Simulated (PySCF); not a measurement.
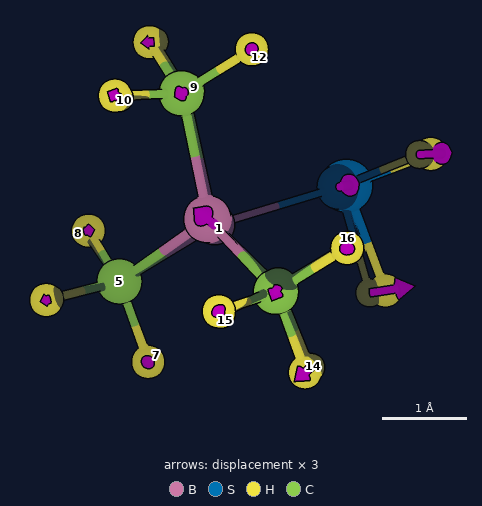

This is a relaxation of C₃H₁₁BS. The starting structure is drawn faded, the final one solid; purple arrows show the displacements, magnified 3 times. The two geometries are superimposed by the best rigid fit.

The picture is a ball-and-stick view, seen at a tilt.

The start comes from GFN1-xTB. Its atoms were then displaced at random by about 0.03 Å.

Computed with PySCF 2.14.0, density-fitted response routines, PBE0-D3(BJ)/def2-SVP geometry optimisation, gas phase. 

> What did the optimiser do to the structure, and how much energy did it gain?

The energy falls by 0.651 eV in 10 geometry steps. An H atom moves most after the best rigid fit: 0.24 Å. Largest moves by element: H 0.24 Å, B 0.17 Å, S 0.16 Å, C 0.08 Å. Some distances before and after: B–S 2.110 → 2.397 Å, B–C 1.711 → 1.596 Å, C–H 1.035 → 1.103 Å, C–H 1.153 → 1.102 Å. Bond angles that change, for instance: B–C–H 104.5° → 114.4°, H–C–H 115.1° → 106.0°, C–B–C 109.1° → 117.3°. Cost: 2.9 min on 1 thread of AMD EPYC (shared host).
